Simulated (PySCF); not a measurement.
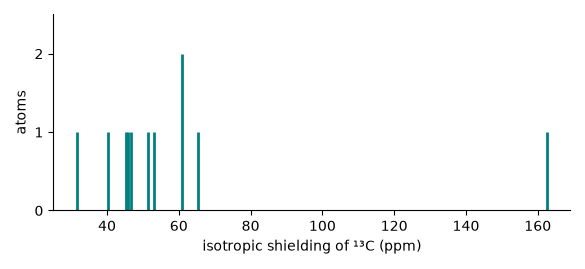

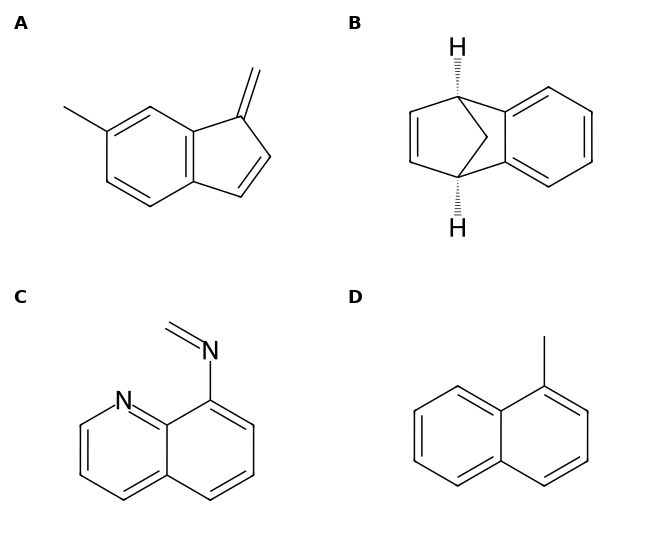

The sticks are computed shieldings of one of the molecules, for one fixed geometry (GFN2-xTB) with near-equal lines merged to their mean. Low shielding means a high chemical shift. Method: GIAO PBE0/pcSseg-1 NMR shielding, non-relativistic, gas phase (PySCF 2.14.0).

> Which molecule gives this pattern?

A, `C=C1C=Cc2ccc(C)cc21`. Its 11 C atoms give lines at 31.5, 40.3, 45.3, 46.0, 46.7, 51.5, 53.0, 61.0 (2 atoms), 65.2, 162.5 ppm.

Run times: 4 timed runs behind this (PBE0/pcSseg-1 NMR shielding; inputs of 20 to 21 atoms) needed 48 to 77 s of wall time each, on one thread (processor not recorded).
